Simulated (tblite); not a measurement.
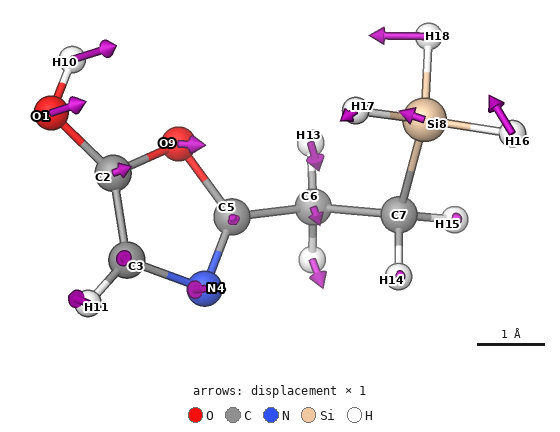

This is a relaxation of C₅H₉NO₂Si. The starting structure is drawn; purple arrows show the displacements, at their true length. The two geometries are superimposed by the best rigid fit.

The picture is a ball-and-stick view, seen at a tilt.

Theory: tblite, GFN2-xTB geometry optimisation, gas phase. 

Q: Atoms of which element are displaced furthest, and by how much?

A: Hydrogen: up to 1.03 Å, against 0.70 Å for oxygen.

Q: What did the optimiser do to the structure, and how much energy did it gain?

A: The largest move after the best rigid fit is that of an H atom, 1.03 Å. By element the largest moves are H 1.03 Å, O 0.70 Å, N 0.53 Å, Si 0.43 Å, C 0.33 Å. Among the contacts that change: C–N 1.333 → 1.288 Å, C–Si 1.873 → 1.906 Å, H–Si 1.486 → 1.464 Å, H–O 0.985 → 0.965 Å. Bond angles that change, for instance: C–O–H 103.3° → 109.0°, O–C–O 114.5° → 119.3°, O–C–C 135.7° → 132.2°. Among other motions, torsion angles change about C–C by about 35°. After 160 geometry steps the energy has fallen by 5.27 kcal/mol.

Timing: the GFN2-xTB geometry optimisation behind this (18 atoms in its input) needed 0.75 s of wall time on one thread of AMD EPYC 9B45, with a peak memory of 0.18 GiB. The host was shared, so the time is rough.
